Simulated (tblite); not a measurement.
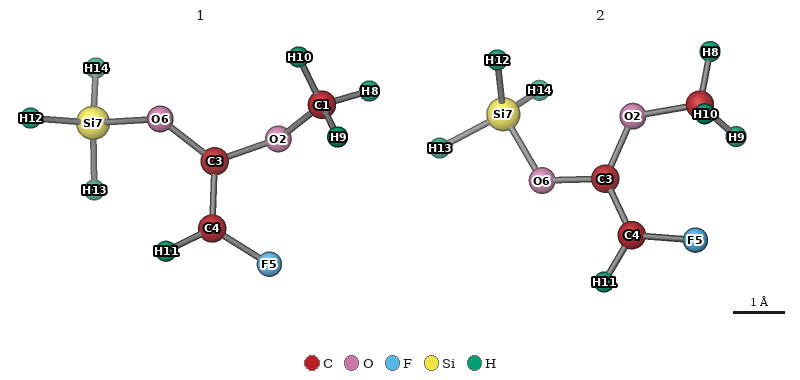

Two geometries of C₃H₇FO₂Si, drawn at one scale. One is the start of a relaxation, the other its converged end. Style: ball-and-stick. Shown at a tilt.

Computed with GFN2-xTB geometry optimisation, gas phase in tblite. 

Which of the two is the end point?

Answer. Structure 2 is the relaxed one. The energy falls by 0.817 eV in 174 geometry steps. The largest move after the best rigid fit is that of H12, 1.75 Å. Largest moves by element: H 1.75 Å, O 1.41 Å, F 1.20 Å, C 0.49 Å, Si 0.30 Å. Among the contacts that change: O2–Si7 3.705 → 2.740 Å, O6–Si7 1.750 → 1.650 Å, O2–C3 1.410 → 1.355 Å, C3–O6 1.371 → 1.331 Å. Among the angles between lasting bonds that change: O2–C3–C4 113.7° → 129.9°, O2–C3–O6 123.3° → 111.5°, O6–Si7–H13 107.4° → 96.8°. Groups turn about O6–Si7 by about 160°, C3–O6 by about 105°, O2–C3 by about 105°.
